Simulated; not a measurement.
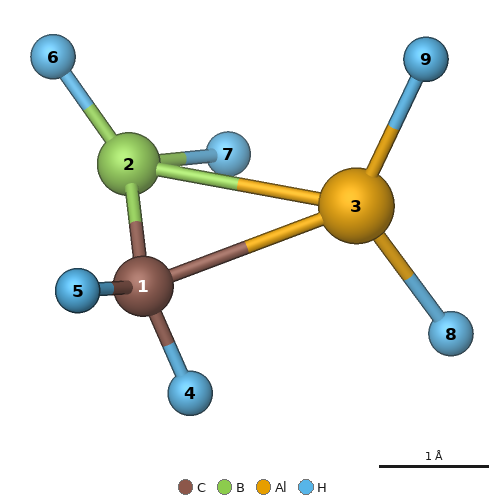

The view is orthographic, and the bar gives the scale. The computed structure is the end point of a PBE-D4/def2-SVP optimisation. No frequency run is at hand to confirm it as a minimum.

Reconstruct the coordinates (Å) as seen: x to the right, y up, z towards the viewer, origin at the mean of the atomic positions.

```xyz
9
CH6AlB
C   -0.78  -0.65   0.45
B   -0.91   0.48  -0.51
Al   1.18   0.09   0.13
H   -0.35  -1.63   0.17
H   -1.38  -0.69   1.37
H   -1.61   1.46  -0.42
H    0.00   0.57  -1.40
H    2.05  -1.08  -0.50
H    1.82   1.44   0.70
```

Timing: the calculation behind this (9 atoms in its input) needed 27 s of wall time on 2 threads of Arm Neoverse V2. The host was shared, so the time is rough. The program was a development build.
